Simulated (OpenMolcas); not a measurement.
# C3H4N2 (pyrazole): CCSD(T)/ANO-S-VDZ

What is the energy change on altering one bond length of C3H4N2 (pyrazole) at CCSD(T)/ANO-S-VDZ? 

The calculation is run with OpenMolcas 26.06.

2 further runs of the same task are left out: 2 set aside as unsound or not needed.

## 1. The system as given

C3H4N2: 9 atoms, total charge 0, spin state singlet. SMILES: `c1cn[nH]c1`. Geometry: relaxed at GFN2-xTB.

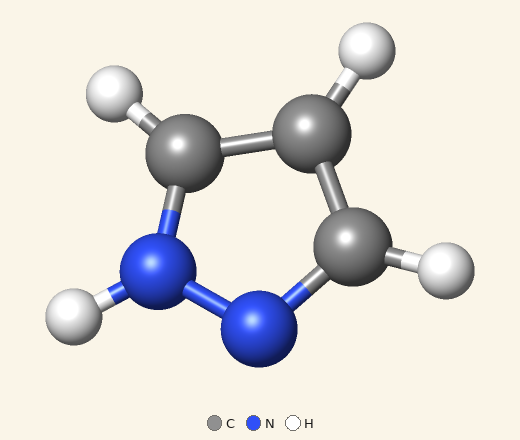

Viewed from a chosen angle; carbon grey, nitrogen blue, hydrogen white.

## 2. The energy at CCSD(T)/ANO-S-VDZ

Contents of job.inp:

```
* C3H4N2 CCSD(T)

&GATEWAY
  Coord
  9
  bohr
  C      0.53549169     1.79862243     0.36328095
  C      2.12554505     0.09556345    -0.90328909
  N      1.03163929    -2.12475136    -1.16628227
  N     -1.22771727    -1.89749290    -0.09401387
  C     -1.61679298     0.43465591     0.85899391
  H      0.91744314     3.72756037     0.83584476
  H      3.99380388     0.40648009    -1.62034567
  H     -2.41798017    -3.38332786    -0.06374046
  H     -3.34141373     0.94270877     1.78955174
  Basis=ANO-S-VDZ
  Group=NoSym

&SEWARD

&SCF
  PrOrbitals=1 1

&RASSCF
  FileOrb=$Project.ScfOrb
  Spin=1
  Nactel=0 0 0
  Inactive=18
  Ras2=0
  OutOrbitals=Canonical
  OrbListing=Nothing

&MOTRA
  JobIph
  Frozen=5

&CCSDT
  CCT
  Triples=2
  Iterations=50
  Extrapolation=5 4
```

On the command line:

```
export MOLCAS_MEM=1860
pymolcas job.inp > job.log
```

Standard output:

```text
--- Start Module: gateway ---
[...]
--- Stop Module: gateway /rc=_RC_ALL_IS_WELL_ ---
[...]
      Basis functions           53
[...]
       Convergence after  12 Iterations
[...]
::    Total SCF energy                               -224.6958882660
[...]
      Total spin, S                                     0.0000000000
[...]
      Number of active orbitals                  0
[...]
      Spin quantum number                      0.0
[...]
      Active orbitals                            0
[...]
      Number of CSFs                             1
[...]
      Number of root(s) required                 1
[...]
      Convergence after  4 iterations
[...]
      Natural orbitals and occupation numbers for root  1
      ************************************************************************************************************************
      *                                                    Final results                                                     *
      ************************************************************************************************************************
[...]
::    RASSCF root number  1 Total energy:   -224.69588827
[...]
      Total electronic charge=   36.000000
      Total            charge=   -0.000000
[...]
      Dipole Moment (debye):
      Origin of the operator (angstrom)=    0.0695   -0.2074   -0.1001
                   X= -2.2136E+00               Y=  1.0440E+00               Z=  1.3281E+00           Total=  2.7846E+00
      Quadrupole Moment (debye*angstrom):
[...]
--- Start Module: motra ---
[...]
      *** WARNING: Default frozen orbitals is overwritten by user input.
      *** Default values:   5
[...]
--- Stop Module: motra /rc=_RC_ALL_IS_WELL_ ---
--- Start Module: ccsdt ---
[...]
      Convergence after                    14  Iterations
      Total energy (diff) :    -225.16256885       0.00000007
[...]
 METHOD                       : CCSD+T(CCSD)+<T3(1)WT1> = CCSD(T)
[...]
       CCSD     =      -225.1625688519040
[...]
--- Stop Module: ccsdt /rc=_RC_ALL_IS_WELL_ ---
[...]
```

Wall time 13 s (1 thread of Arm Neoverse V2, shared host); peak memory 0.38 GiB.

## 3. The distorted shape at the same level

Contents of job.inp:

```
* C3H4N2 CCSD(T)

&GATEWAY
 Coord
 9
 bohr
 C      3.12238503     1.03655446    -1.03253502
 C      4.71243838    -0.66650451    -2.29910505
 N      3.61853262    -2.88681933    -2.56209824
 N      1.35917607    -2.65956086    -1.48982984
 C      0.97010035    -0.32741206    -0.53682206
 H      3.50433647     2.96549241    -0.55997120
 H      6.58069722    -0.35558788    -3.01616163
 H      0.16891317    -4.14539582    -1.45955643
 H     -3.34141373     0.94270877     1.78955174
 Basis=ANO-S-VDZ
 Group=NoSym

&SEWARD

&SCF
 PrOrbitals=1 1

&RASSCF
 FileOrb=$Project.ScfOrb
 Spin=1
 Nactel=0 0 0
 Inactive=18
 Ras2=0
 OutOrbitals=Canonical
 OrbListing=Nothing

&MOTRA
 JobIph
 Frozen=5

&CCSDT
 CCT
 Triples=2
 Iterations=50
 Extrapolation=5 4
```

On the command line:

```
export MOLCAS_MEM=1860
pymolcas job.inp > job.log
```

Standard output:

```text
--- Start Module: gateway ---
[...]
--- Stop Module: gateway /rc=_RC_ALL_IS_WELL_ ---
[...]
      Basis functions           53
[...]
       Convergence after  15 Iterations
[...]
::    Total SCF energy                               -224.4245140007
[...]
      Total spin, S                                     0.0000000000
[...]
      Number of active orbitals                  0
[...]
      Spin quantum number                      0.0
[...]
      Active orbitals                            0
[...]
      Number of CSFs                             1
[...]
      Number of root(s) required                 1
[...]
      Convergence after  4 iterations
[...]
      Natural orbitals and occupation numbers for root  1
      ************************************************************************************************************************
      *                                                    Final results                                                     *
      ************************************************************************************************************************
[...]
::    RASSCF root number  1 Total energy:   -224.42451400
[...]
      Total electronic charge=   36.000000
      Total            charge=   -0.000000
[...]
      Dipole Moment (debye):
      Origin of the operator (angstrom)=    1.4181   -0.6047   -0.8278
                   X= -1.2542E+00               Y=  7.6377E-01               Z=  8.0987E-01           Total=  1.6770E+00
      Quadrupole Moment (debye*angstrom):
[...]
--- Start Module: motra ---
[...]
      *** WARNING: Default frozen orbitals is overwritten by user input.
      *** Default values:   5
[...]
--- Stop Module: motra /rc=_RC_ALL_IS_WELL_ ---
--- Start Module: ccsdt ---
[...]
      Convergence after                    20  Iterations
      Total energy (diff) :    -224.98122984       0.00000010
[...]
 METHOD                       : CCSD+T(CCSD)+<T3(1)WT1> = CCSD(T)
[...]
       CCSD     =      -224.9812298446174
[...]
--- Stop Module: ccsdt /rc=_RC_ALL_IS_WELL_ ---
[...]
```

It took 13 s on 1 thread of Arm Neoverse V2, shared host; peak memory 0.38 GiB.

## 4. What came out

Level: CCSD(T)/ANO-S-VDZ, 5 core orbitals frozen.

| quantity | value |
| --- | --- |
| first shape: total energy | -225.17756 Eh |
| first shape: dipole moment (mean-field density) | 2.78 D |
| first shape: HOMO energy (Hartree–Fock orbitals) | -9.87 eV |
| first shape: LUMO energy (Hartree–Fock orbitals) | 3.37 eV |
| first shape: HOMO–LUMO gap (Hartree–Fock orbitals) | 13.24 eV |
| first shape: correlation energy (5 core orbitals frozen) | -481.7 mEh |
| first shape: (T) correction | -14.99 mEh |
| distorted shape: total energy | -225.00988 Eh |
| distorted shape: dipole moment (mean-field density) | 1.68 D |
| distorted shape: HOMO energy (Hartree–Fock orbitals) | -10.14 eV |
| distorted shape: LUMO energy (Hartree–Fock orbitals) | -2.08 eV |
| distorted shape: HOMO–LUMO gap (Hartree–Fock orbitals) | 8.07 eV |
| distorted shape: correlation energy (5 core orbitals frozen) | -585.4 mEh |
| distorted shape: (T) correction | -28.65 mEh |
| energy change with the C5–H9 bond stretched from 1.071 to 2.678 Å | 4.563 eV |

**Reading.** One bond (distorted shape) is far stretched, which a spin-restricted single reference describes badly; perturbation theory on it can break down and give far too much correlation. With the C5–H9 bond stretched from 1.071 to 2.678 Å the energy rises by 4.56 eV (105 kcal/mol). The first shape isn't relaxed at this level, so the change isn't measured from a minimum. A restricted reference can't describe the breaking bond well at this length. Mulliken charges (first shape) of the mean-field density run from -0.39 on C1 to +0.44 on H8; they depend strongly on the basis. The triples (first shape) make up 3.1 % of the correlation energy. Mulliken charges (distorted shape) of the mean-field density run from -0.35 on C1 to +0.46 on H8; they depend strongly on the basis. The triples (distorted shape) make up 4.9 % of the correlation energy.
